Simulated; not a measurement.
# Cd2CuB2: from a guess to a relaxed structure

Where does this trial cell of Cd2CuB2 go when cell and atoms are let free?

Program: an electronic-structure code. Level of theory: DFT PBE, scalar-relativistic, plane waves, PAW. These are calculated values, not measurements.

1 further run of the same task is left out (it didn't finish).

## (1) The starting structure

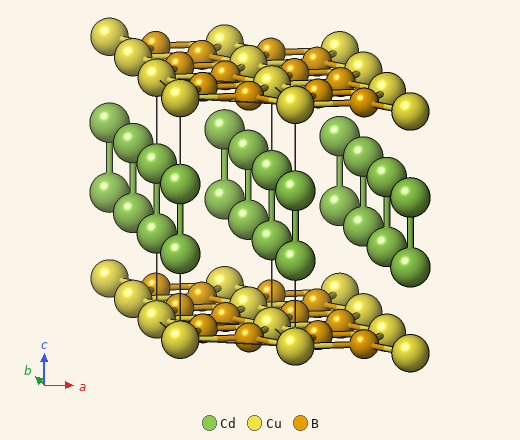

The starting structure, seen slightly off an axis (cadmium green, copper yellow, boron amber). 2×3×1 cells are drawn. Atoms on the faces are drawn again on the opposite ones.

As a file:

```
Cd Cu B
1.0
     3.56864    0.00000    0.00000
    -1.78432    3.09053    0.00000
     0.00000    0.00000    7.20159
Cd Cu B
2 1 2
Cartesian
  0.0000 0.0000 4.6410
  0.0000 0.0000 2.5606
  0.0000 0.0000 0.0000
  0.0000 2.0604 0.0000
  1.7843 1.0302 0.0000
```

A structure generator made this guess: random cell by space group and Wyckoff sites (P6/mmm, No. 191). The dimensions are guesses.

## (2) Probe: one point on a coarse mesh

input.yaml reads:

```yaml
crystal:
  lattice:
    - [3.56864078, 0.0, 0.0]
    - [-1.78432039, 3.09053357, 0.0]
    - [0.0, 0.0, 7.20159461]
  atoms:
    - { symbol: Cd, position: [0.0, 0.0, 0.64444357] }
    - { symbol: Cd, position: [0.0, 0.0, 0.35555643] }
    - { symbol: Cu, position: [0.0, 0.0, 0.0] }
    - { symbol: B, position: [0.33333333, 0.66666667, 0.0] }
    - { symbol: B, position: [0.66666667, 0.33333333, 0.0] }
basis:
  ecutwfc: 420
kpoints:
  mp_grid: { grid: [6, 6, 4] }
hamiltonian:
  xc: pbe
scf:
  occupations: { method: gaussian, width: 0.1 }
  lower_state_search: "off"
output:
  forces: true
  stress: true
  eigenvalues: true
```

Launch:

```bash
$ dft run input.yaml --threads 1 --pin off --max-ram 2560MiB --backend cpu --events-out ev --progress --plain --runs-dir out
```

The program printed (excerpt; [...] marks lines left out):

```text
Warning: RAYON_NUM_THREADS=1 ignored (pool sized by the plan → 1); use --threads N
[...]
Pseudopotentials: kind: paw
Pseudopotential: Cd, paw, valence charge 20, recommended cutoff 420 eV (normal), Cd.paw
Pseudopotential: Cu, paw, valence charge 19, recommended cutoff 420 eV (normal), Cu.paw
Pseudopotential: B, paw, valence charge 3, recommended cutoff 420 eV (normal), B.paw
Functional definition: PBE
[...]
Crystal: 5 atoms, lattice volume = 79.426 Å³
Basis set: ecut = 420 eV, 1531 PW (Γ), exchange–correlation on 48×48×100 points (8 copies of the dense FFT grid, shifted against one another)
Bands: 39, of which v1, the nominal top of the filled ones, is band 33 counted from 1 (32 counted from 0)
Symmetry: 24 space group operations
[...]
SCF converged after 9 iterations
Free energy (F): -23440.495495 eV
[...]
E sigma→0 (E₀):  -23440.490638 eV
Entropy (-TS):   -0.009714 eV (-1.943 meV/atom)
Fermi energy:    12.294341 eV
[...]
--- Forces (eV/Å), atoms counted from 1 ---
  atom   1  Cd    -0.00000000     0.00000000    11.37526621
  atom   2  Cd     0.00000000    -0.00000000   -11.37526621
  atom   3  Cu    -0.00000000     0.00000000     0.00000000
  atom   4  B     -0.00000000    -0.00000000     0.00000000
  atom   5  B      0.00000000     0.00000000     0.00000000
[...]
--- Stress (GPa, compression-positive) ---
       -9.132072      -0.000000       0.000000
       -0.000000      -9.132072      -0.000000
        0.000000      -0.000000      54.870444
  P = ⅓ Tr σ = 12.2021 GPa (122.021 kbar)
--- Band table (eV; the first three rows and the last of 21) ---
[...]
```

Run time: 2.9 s. Hardware: 1 thread of Arm Neoverse V2, shared host; peak memory 0.37 GiB.

Read-out: pressure 12.2 GPa, largest force 11.38 eV/Å, gap on this mesh none (metal). A cheap, loose relaxation comes first.

[end of part 1 of 3]
